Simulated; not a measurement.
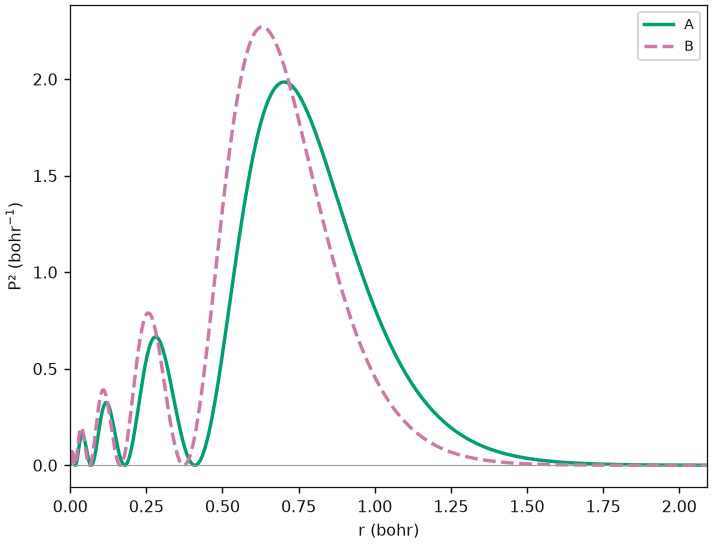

Two nuclei with the same 79 electrons, [Xe] 4f14 5d10 6s1, were computed: Fr⁸⁺; U¹³⁺. Computed with the in-house radial solver: scalar-relativistic Kohn-Sham, LDA (Slater exchange, Perdew-Wang correlation), spin-unpolarised, spherical densities, finite nucleus.

The plot shows P² of the 5s orbital in both runs (large components where relativistic).

Which curve belongs to which run?

Answer. A is Fr⁸⁺ (⟨r⟩ = 0.747 bohr, eigenvalue −321.0 eV); B is U¹³⁺ (⟨r⟩ = 0.662 bohr, eigenvalue −510.7 eV). The larger nuclear charge pulls the orbital in.

Cost: of two timed runs behind this, the shorter took 0.14 s of wall time and the longer 0.15 s, on one thread (processor not recorded).
